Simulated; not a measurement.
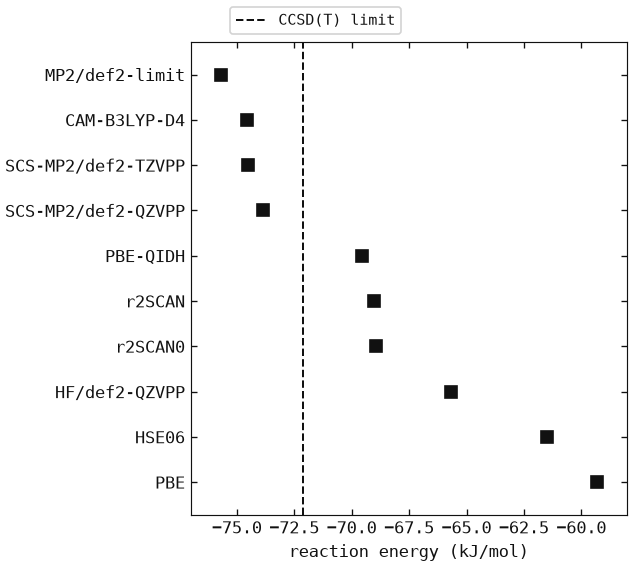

Electronic reaction energy of CH₅BrO₂Si (C[Si](O)(O)Br) + C₂H₇N (CNC) → C₂H₈BrNO₂Si (CN(C)[Si](O)(O)Br) + CH₄ (C) (SMILES in brackets) at several levels (functionals in def2-TZVPP unless a basis is named), isolated molecules at PBE0-D4 triple-zeta geometries, minima by their frequencies, no zero-point or thermal terms. The line is frozen-core CCSD(T) at the basis limit (MP2 extrapolated from triple and quadruple zeta, plus CCSD(T) less MP2 in a smaller set). PBE-QIDH holds a correlation term that converges slowly with the basis, so part of the distance to the limit is basis error. No dispersion term is added to PBE-QIDH, r2SCAN, r2SCAN0, HSE06 and PBE. The distance of SCS-MP2/def2-TZVPP and SCS-MP2/def2-QZVPP to the limit includes basis error.

**What do zero-point energy and temperature add?**

Zero-point change −2.7 kJ/mol; at 298.15 K and 1 bar the CCSD(T) limit plus thermal terms gives an enthalpy of reaction of −72.4 and a free energy of −63.0 kJ/mol (harmonic PBE0-D4 modes, ideal gas).

**Give the values.**

```tsv
level	kJ/mol	less CCSD(T) limit
MP2/def2-limit	−75.7	−3.6
CAM-B3LYP-D4	−74.6	−2.5
SCS-MP2/def2-TZVPP	−74.5	−2.4
SCS-MP2/def2-QZVPP	−73.9	−1.7
PBE-QIDH	−69.5	2.6
r2SCAN	−69.0	3.1
r2SCAN0	−69.0	3.2
HF/def2-QZVPP	−65.7	6.5
HSE06	−61.5	10.6
PBE	−59.3	12.8
CCSD(T) limit	−72.1	0.0
```

Caveats: no scalar relativity up to krypton; outer-core shells are correlated without core-valence functions, which makes the correlated values less sure; one conformer of each flexible molecule.
